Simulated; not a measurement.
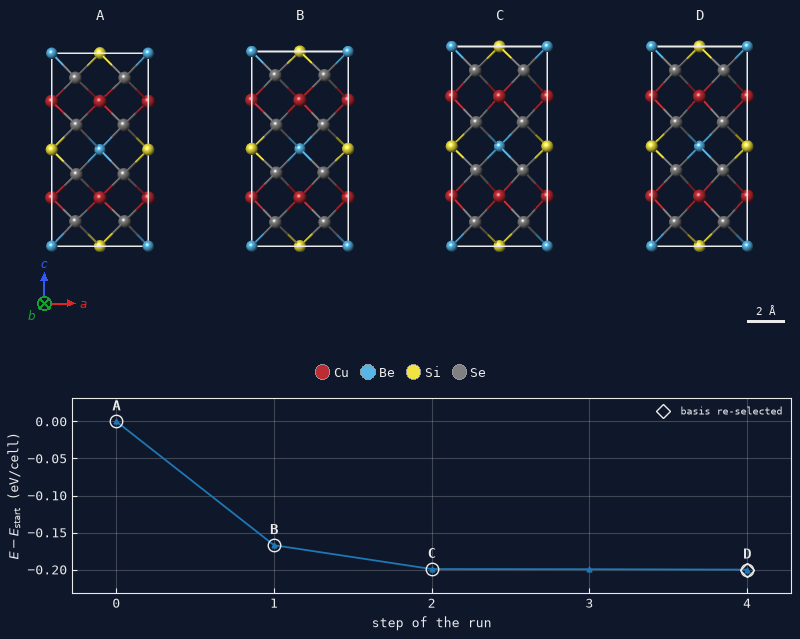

Frames of a relaxation of a crystal of BeCu₂SiSe₄ (built on the stannite type), marked on the history of the run. The picture is a ball-and-stick view of the conventional cell (2 times the calculation's cell), seen along the b axis. Lengths and directions refer to the drawn axes.

Theory: DFT, PBEsol, plane waves, PAW. (plane-wave cutoff 420 eV; k-point mesh 6 × 6 × 6; occupations fermi dirac; smearing width 0.03 eV; no spin polarisation; cell and atoms relaxed; force threshold 0.01 eV/Å; at most 120 steps)

Q: What happens along the run?

A: The largest moves relative to the cell, 0.087 Å, are those of Se atoms. Cu and Be and Si stay in place. The volume changes by +1.7 %, with a = b 5.338 → 5.293 Å (−0.8 %), c 10.677 → 11.048 Å (+3.5 %). Among the contacts that change: Cu–Se 2.294 → 2.359 Å, Se–Si 2.361 → 2.324 Å, Be–Se 2.300 → 2.265 Å. Among the angles between lasting bonds that change: Se–Cu–Se 110.8° → 105.0°, Cu–Se–Cu 110.8° → 105.0°, Se–Cu–Se 108.8° → 111.7°. The space group stays I-42m (No. 121). After 3 accepted moves (4 points after the start) the energy has fallen by 0.200 eV per cell of the calculation. The largest force component goes from 1 to 0.003 eV/Å. Pressure: 1.86 GPa at the start and −0.02 GPa at the end. At 1 point the geometry stayed and the basis and grid were re-selected for the new cell (energy shift of 0.6 meV per cell of the calculation at most each time). Energy changes below include the shifts from bases selected anew. From step 0 to 1: Se atoms move most (0.06 Å), volume +0.6 %, energy −0.167 eV per cell of the calculation. From step 1 to 2: Se atoms move most (0.03 Å), volume +0.8 %, energy −32.2 meV per cell of the calculation. From step 2 to 4: volume +0.2 %, energy −0.8 meV per cell of the calculation.

Cost: a run of the PBEsol relaxation behind this (8 atoms in its input) needed 45 s (wall time) on 2 threads of AMD EPYC 7R13 (Zen 3), with a peak memory of 0.75 GiB. Launch command: `dft run input.yaml --threads 2 --pin off --max-ram 29491MiB --backend cpu --events-out ev --progress --plain --runs-dir out`. The host was shared, and the program was a development build.
